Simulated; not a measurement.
```xyz
14

Si   -1.4548   -0.2601    0.2103
C     1.5129   -1.5572   -0.4854
H     2.0679   -0.6225   -0.4136
C    -0.5970    0.6151    1.6612
C    -1.0656    1.0182   -1.1393
H     0.7754   -1.4865   -1.2860
H     2.1970   -2.3754   -0.7095
H     1.0183   -1.7650    0.4648
H    -1.2568    1.4547    1.9301
H     0.3762    1.0485    1.4130
H    -0.5031   -0.0125    2.5493
H    -1.2910    0.6645   -2.1470
H    -1.7351    1.8695   -0.9407
H    -0.0442    1.4087   -1.1069
```

The product side of a reaction path; geometry: PBE0-D4/def2-TZVP.

Method: RKS PBE0-D4/def2-TZVPP.

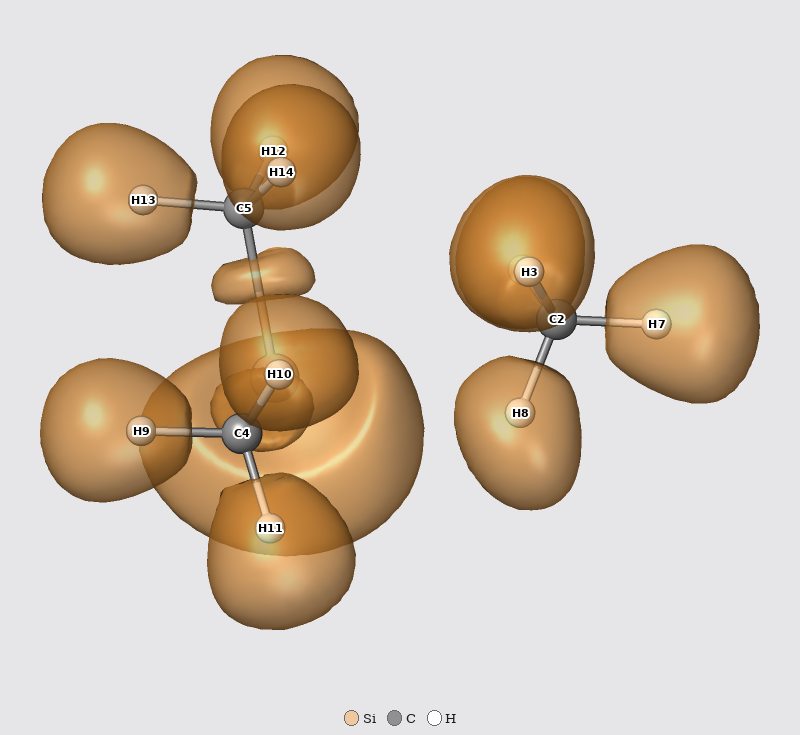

C$_{2}$H$_{6}$Si···CH$_{4}$. Isosurface of the electron localisation function at 0.85 (orange), seen at an oblique angle. Core shells and regions of very low density are left out.

Question: What do the ELF domains correspond to?

Answer: The surface consists of two regions between bonded C–Si atoms (shared pairs), ten regions around hydrogen nuclei and one lobe on Si, pointing away from the bonds (lone pairs). Along the contacts the grid gives the following. C2···Si1 (3.31 Å): the ELF dips to about 0 between them. C–Si (1.90 Å): the ELF peaks at about 0.95 between the atoms; localised, covalent bonding.

Run time: the PBE0-D4/def2-TZVPP run behind this (14 atoms in its input) took 3.1 s of wall time on 4 threads of Arm Neoverse V1. The command was `dft run in.yaml --threads 4 --pin off --events-out ev --progress --plain --max-ram 9574MiB`. The host was shared, so the time is rough. The program was a development build.
